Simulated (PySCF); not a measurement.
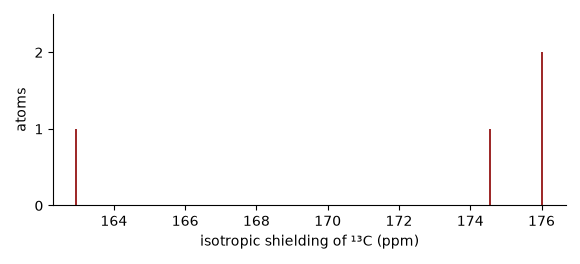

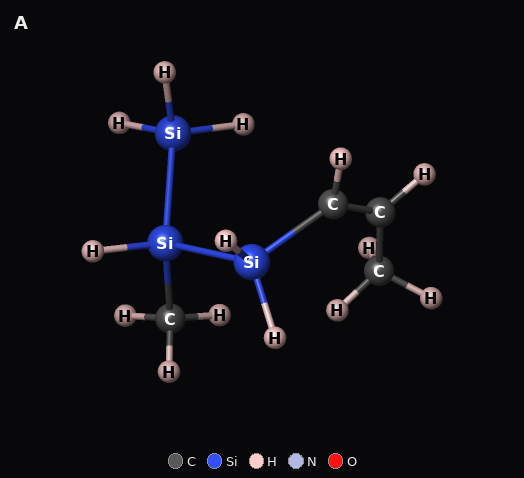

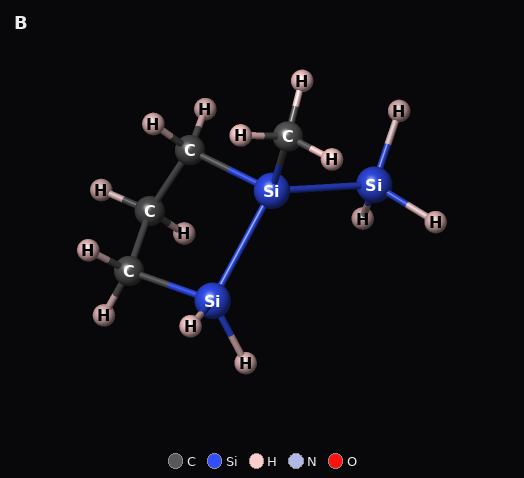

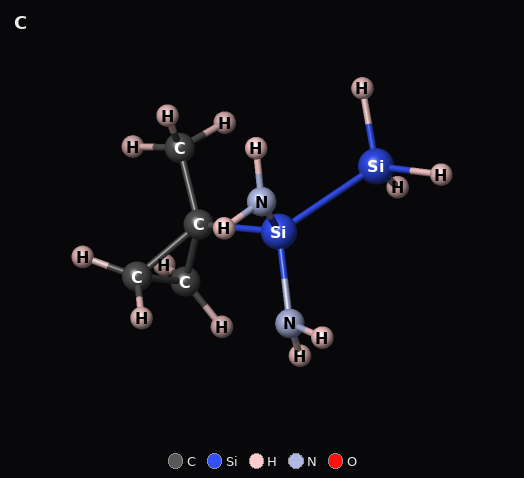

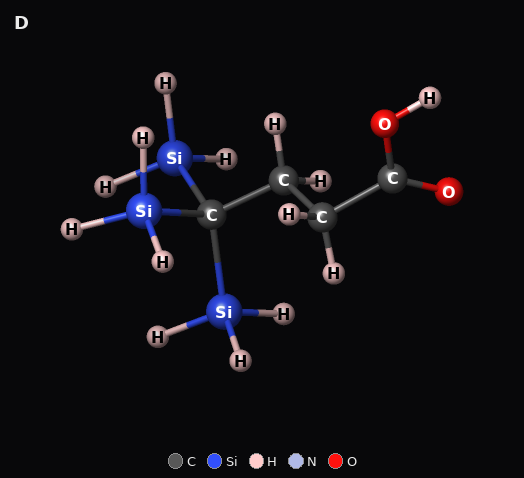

The sticks are computed shieldings of one of the molecules, for one fixed geometry (GFN2-xTB) with near-equal lines merged to their mean. Low shielding means a high chemical shift. Method: GIAO PBE0/pcSseg-1 NMR shielding, non-relativistic, gas phase (PySCF 2.14.0).

Which molecule gives this pattern?

C, `CC1([Si](N)(N)[SiH3])CC1`. Its 4 C atoms give lines at 163.0, 174.6, 176.0 (2 atoms) ppm.

The geometry is semi-empirical. Around Si such bond lengths and angles can be off by a tenth of an ångström or more and by several degrees, and values that hang on the shape move with them.

Cost: 4 timed runs behind this (PBE0/pcSseg-1 NMR shielding; inputs of 21 to 23 atoms) took 71 s to 1.8 min of wall time each, on one thread of Arm Neoverse N1. The hosts were shared with other jobs.
